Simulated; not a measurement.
System: BAsH₂ (slab), 4 atoms in the cell, chair type.

```
B As H
1.0
     3.39904    0.00000    0.00000
    -1.69952    2.94365    0.00000
     0.00000    0.00000   32.00000
B As H
1 1 2
Direct
  0.33333 0.66667 0.50908
  0.66667 0.33333 0.49044
  0.33333 0.66667 0.54677
  0.66667 0.33333 0.44277
```

DFT HSE06+D3(BJ), scalar-relativistic, plane waves, PAW, no spin polarisation, 6×6×1 k mesh, Gaussian smearing of 0.02 eV.

What does the potential across the slab give for the band edges against vacuum?

From the vacuum level at the right face the ionisation potential is 5.97 eV and the electron affinity 1.70 eV; at the left face they are 4.96 and 0.69 eV. The slab's gap, their difference before rounding, is 4.27 eV. The vacuum levels differ by 1.01 eV, so the slab carries a dipole along its normal. The outermost atoms are 3.3 Å apart, which leaves 28.7 Å of vacuum in a cell 32.0 Å high.

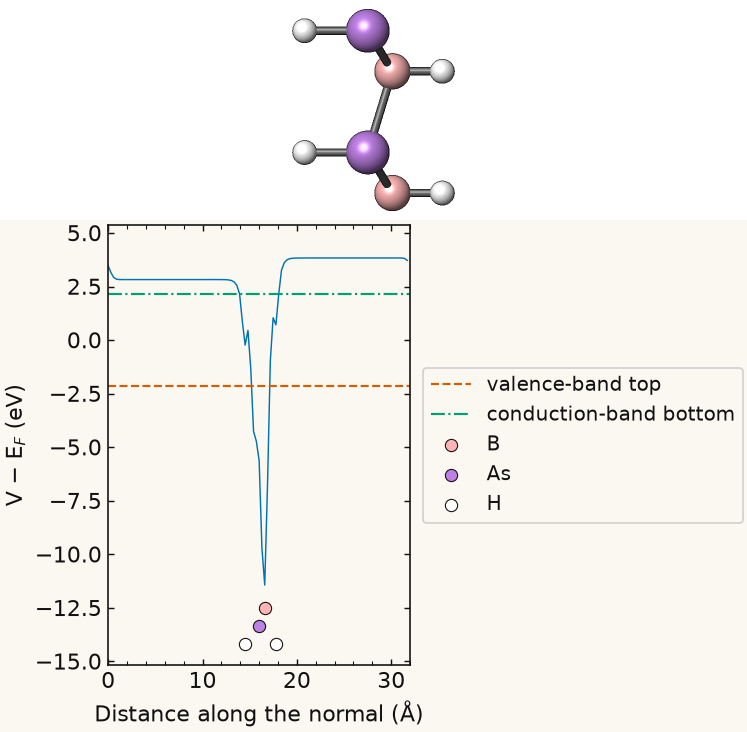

Plane-averaged electrostatic potential energy of an electron across the slab; circles at the bottom mark the heights of the atoms. The structure is drawn too.

Time and hardware: the HSE06+D3(BJ) single point behind this (4 atoms in its input) took 8.2 min of wall time on one thread (processor not recorded). The program was a development build.
